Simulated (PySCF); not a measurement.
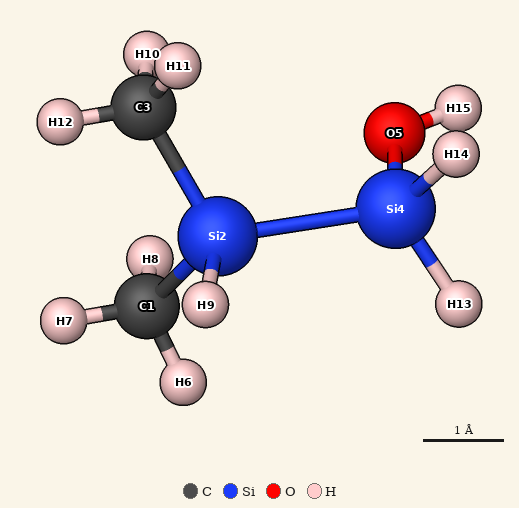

*The structure (ball-and-stick view, seen at a tilt; atoms are numbered from 1 in the order of the input).*

## Excited-state calculation, with input and output: C$_{2}$H$_{10}$OSi$_{2}$

- system: C$_{2}$H$_{10}$OSi$_{2}$, SMILES C[SiH](C)[SiH2]O
- method: TDDFT X3LYP/3-21G, vertical, gas phase, core orbitals frozen in the response (PySCF 2.14.0)

The geometry comes from this level: GFN2-xTB. It belongs to a series of runs on one base structure; here: X3LYP/3-21G; 1 states; conv 1e-11.

The input:
```
{"job": {"kind": "uv", "xc": "X3LYP", "basis": "3-21G", "nstates": 1, "ntriplets": 5, "tda": false, "scf": {"conv": 1e-11}}, "charge": 0, "multiplicity": 1}
C      1.429064    -1.008833    -0.928278
Si     0.186470     0.403918    -0.615593
C      0.974967     1.593925     0.649929
Si    -1.879921    -0.366398     0.063768
O     -1.551242    -1.150208     1.458820
H      1.057449    -1.698997    -1.680158
H      2.388259    -0.633053    -1.274055
H      1.607314    -1.579489    -0.020944
H      0.053070     1.151004    -1.886817
H      1.135779     1.097840     1.603463
H      0.334837     2.452601     0.832071
H      1.936188     1.967902     0.307136
H     -2.551965    -1.307968    -0.846662
H     -2.894443     0.663549     0.341782
H     -2.230241    -1.577803     1.973625
```

The first line tells a small driver script what to run in PySCF; the rest is the geometry in Å.

Run as:
```bash
OMP_NUM_THREADS=1 python <driver script> task.json out
```

What the program printed:
```
final grid: 111200 points
cycle   1  E = -732.2843349846  dE = -1.908e-01  |g| = 8.168e-01  |ddm| = 3.260e+00
cycle   2  E = -732.0825518340  dE =  2.018e-01  |g| = 1.283e+00  |ddm| = 2.515e+00
cycle   3  E = -732.4131695531  dE = -3.306e-01  |g| = 1.144e-01  |ddm| = 1.881e+00
cycle   4  E = -732.4156914475  dE = -2.522e-03  |g| = 5.175e-02  |ddm| = 1.860e-01
cycle   5  E = -732.4163415088  dE = -6.501e-04  |g| = 4.705e-03  |ddm| = 5.346e-02
cycle   6  E = -732.4163502940  dE = -8.785e-06  |g| = 7.877e-04  |ddm| = 1.164e-02
cycle   7  E = -732.4163505287  dE = -2.348e-07  |g| = 1.842e-04  |ddm| = 1.710e-03
cycle   8  E = -732.4163505415  dE = -1.276e-08  |g| = 3.405e-05  |ddm| = 3.557e-04
cycle   9  E = -732.4163505419  dE = -4.409e-10  |g| = 8.150e-06  |ddm| = 7.222e-05
cycle  10  E = -732.4163505419  dE = -1.660e-11  |g| = 2.346e-06  |ddm| = 1.493e-05
cycle  11  E = -732.4163505419  dE =  1.364e-12  |g| = 8.653e-07  |ddm| = 3.831e-06
converged SCF energy = -732.4163505419

Static polarisability (au): isotropic 67.057, principal 58.020 63.362 79.790

Singlet excitations
state   eV       nm        f      main configurations
  1   6.6856    185.4   0.00001   H-1->L 0.99

Triplet excitations (Tamm-Dancoff, eV): 6.2640 6.2750 7.1215 7.4504 7.5685
```

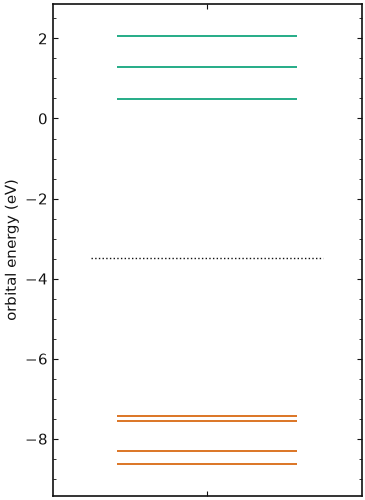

*Orbital energies near the frontier; the dotted line parts filled from empty levels, and levels within 0.02 eV of each other stand side by side.*

Highest filled −7.44 eV, lowest empty 0.49 eV, 7.93 eV apart.

Summary:

| quantity | value |
| --- | --- |
| outcome | converged |
| total energy | −732.416351 hartree |
| HOMO | −7.44 eV |
| LUMO | 0.49 eV |
| dipole moment | 0.88 D |
| mean polarisability | 67.06 a.u. |
| lowest singlet excitation | 6.69 eV |
| hardware | 1 CPU thread, shared host |
| wall time | 7.4 s |
| peak memory | 0.48 GiB |

Settings chosen away from the usual ones: X3LYP/3-21G; 1 states; conv 1e-11.

Hardware used: one thread of Intel Xeon Platinum 8175M. The machine was shared with other jobs.
